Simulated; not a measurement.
```xyz
12
charge 0, multiplicity 1
C    -0.0542   -1.7763    1.0689
O     0.5264   -1.1894   -0.0582
Al    0.4893    0.3342   -0.7662
O     1.2064    0.5863   -2.2741
C    -0.3885    1.8469    0.0940
Cl   -2.1147    1.3307   -0.1456
H    -0.6842   -1.0773    1.6326
H     0.7240   -2.1527    1.7412
H    -0.6806   -2.6234    0.7707
H     1.5825   -0.1211   -2.7951
H    -0.2797    2.8106   -0.4003
H    -0.2499    1.9764    1.1661
```

What structure does this define?

Formula C2H6AlClO2. Its SMILES string is `C[O][Al]([OH])[CH2]Cl`. Among its groups: C–Cl bond. This geometry has C1 symmetry. Coordination: 2 C tetrahedral; 2 O bent; 1 Al trigonal planar.

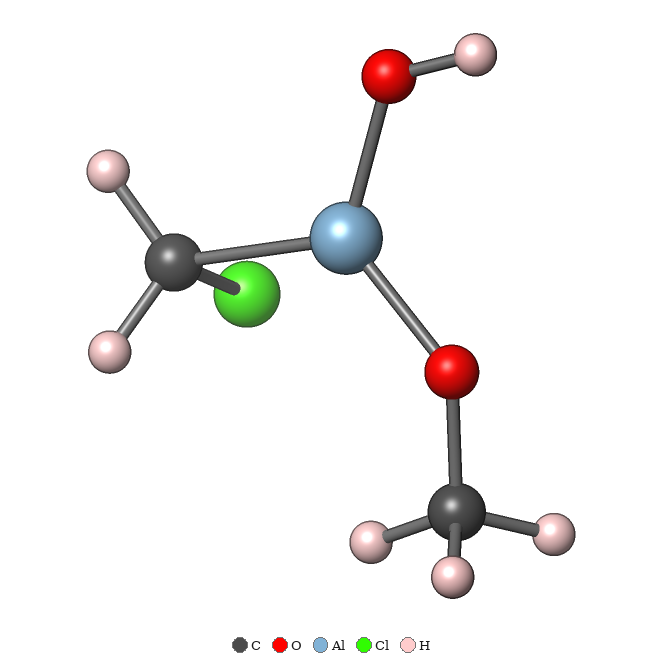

The picture comes from a calculation with the program.

Run time: the wB97X-V/def2-TZVPP single point behind this (12 atoms in its input) needed 6 s of wall time on one NVIDIA H100 GPU, with 2 threads of AMD EPYC 7R13. The host and GPU were shared, so the time is rough. The program was a development build.
